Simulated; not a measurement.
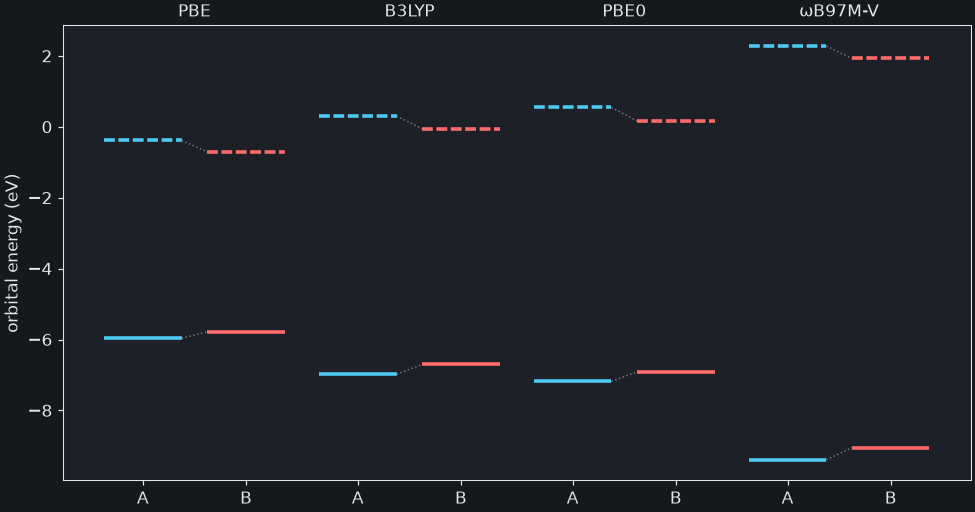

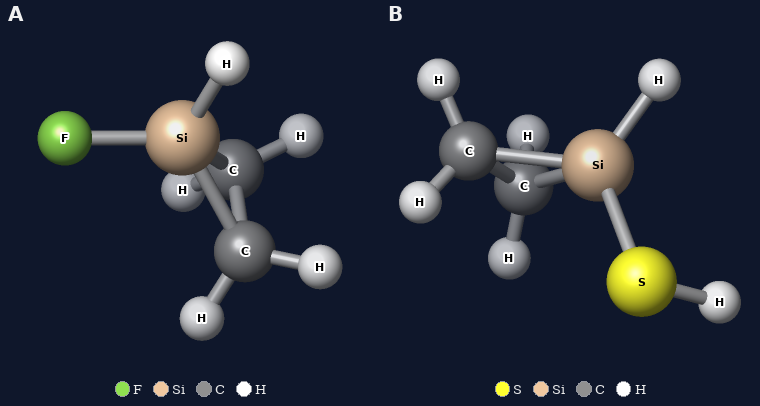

One change: A, C₂H₅FSi (SMILES F[SiH]1CC1), becomes B, C₂H₆SSi (SMILES S[SiH]1CC1). F on Si is replaced by SH. HOMO (solid) and LUMO (dashed) computed in def2-TZVPP at PBE0-D4/def2-TZVP geometries, both minima by their frequencies, gas phase. Empty levels above zero depend strongly on the basis.

What does the change do to HOMO and LUMO?

Answer. PBE: the HOMO rises by 0.19 eV, the LUMO falls by 0.32 eV, and the separation goes from 5.58 to 5.07 eV. B3LYP: the HOMO rises by 0.28 eV, the LUMO falls by 0.35 eV, and the separation goes from 7.28 to 6.65 eV. PBE0: the HOMO rises by 0.27 eV, the LUMO falls by 0.38 eV, and the separation goes from 7.73 to 7.07 eV. ωB97M-V: the HOMO rises by 0.34 eV, the LUMO falls by 0.35 eV, and the separation goes from 11.67 to 10.98 eV.

Do the functionals agree on the effect?

Answer. They agree on the direction for both levels; the HOMO shift lies between 0.19 and 0.34 eV and the LUMO shift between −0.38 and −0.32 eV, while the separations themselves differ by up to 6.1 eV between functionals.
